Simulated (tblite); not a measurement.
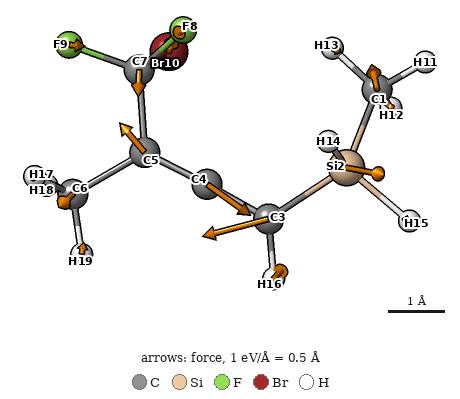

Starting geometry of C$_{6}$H$_{9}$BrF$_{2}$Si with the computed forces as orange arrows. A ball-and-stick model, seen at a tilt.

Method: GFN2-xTB geometry optimisation, gas phase in tblite 0.8.0. 

Q: What follows when this structure is relaxed?

A: It isn't relaxed: the largest force vector, on Si2, is 2.89 eV/Å. The final displacements have little in common with the starting forces (cosine between the two patterns 0.11). Over 145 geometry steps the energy falls by 36.0 kcal/mol. The largest move after the best rigid fit is that of Br10, 1.82 Å. By element the largest moves are Br 1.82 Å, H 1.68 Å, F 1.56 Å, C 0.80 Å, Si 0.18 Å. Some distances before and after: Si2–C3 1.817 → 1.904 Å, C7–Br10 1.946 → 2.015 Å, C1–Si2 1.843 → 1.896 Å, C5–C7 1.516 → 1.487 Å. Bond angles that change, for instance: C1–Si2–C3 113.5° → 107.1°, H14–Si2–H15 106.1° → 111.0°, F8–C7–Br10 109.8° → 106.1°. Among other motions, groups turn about Si2–C3 by about 40°, C5–C7 by about 25°. Cost: 2.9 s on 1 thread of Arm Neoverse N1, with other jobs on the host.
